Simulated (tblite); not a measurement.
```xyz
20
charge 0, multiplicity 1
C     3.4592   -0.9924    0.1753
C     2.3442   -0.0063    0.1616
N     1.4084   -0.1111   -0.6809
N     0.4658    0.7456   -0.9293
C    -0.7202    0.7934   -0.4909
C    -1.6457    1.7984   -1.1013
C    -1.2661   -0.1039    0.5924
C    -2.2724   -1.1140    0.0399
H     3.3107   -1.7348   -0.6035
H     3.5101   -1.4893    1.1441
H     4.4102   -0.4852    0.0128
H     2.3840    0.8002    0.9006
H    -2.4335    1.2977   -1.6628
H    -2.1164    2.3993   -0.3247
H    -1.0944    2.4469   -1.7758
H    -1.7505    0.5096    1.3567
H    -0.4364   -0.6421    1.0580
H    -1.8192   -1.6988   -0.7575
H    -2.5922   -1.7931    0.8274
H    -3.1509   -0.6094   -0.3548
```

Work out the structure from the coordinates.

Formula C₆H₁₂N₂. Its SMILES string is `C/C=N/N=C(/C)CC`. It has no ring. Among its groups: imine. This geometry has C1 symmetry. Coordination: 4 C tetrahedral; 2 C trigonal planar; 2 N bent.

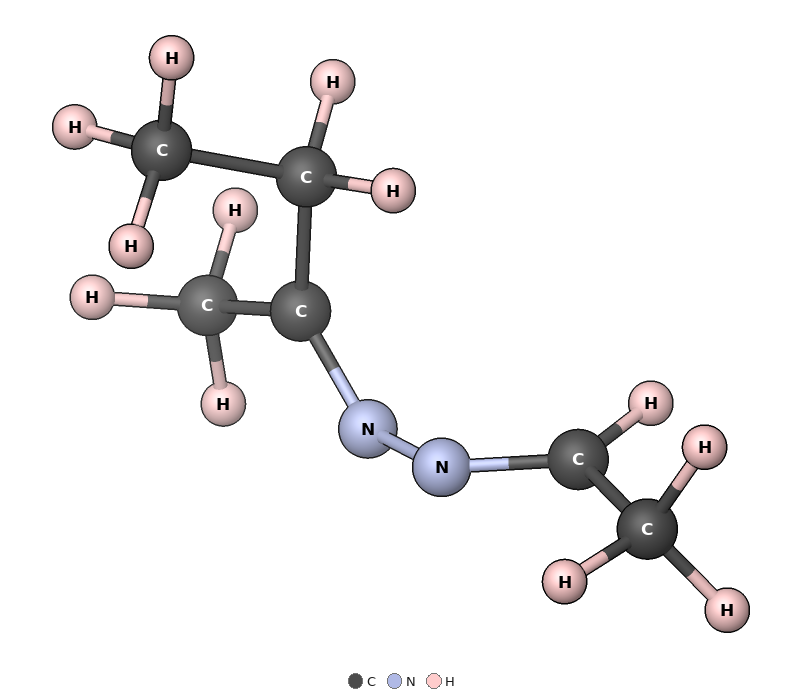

Source: calculation with tblite.

Run time: the GFN2-xTB harmonic vibrations run behind this (20 atoms in its input) took 0.55 s of wall time on one thread of Arm Neoverse V2, with a peak memory of 0.18 GiB. The host was shared with other jobs, which can slow a run.
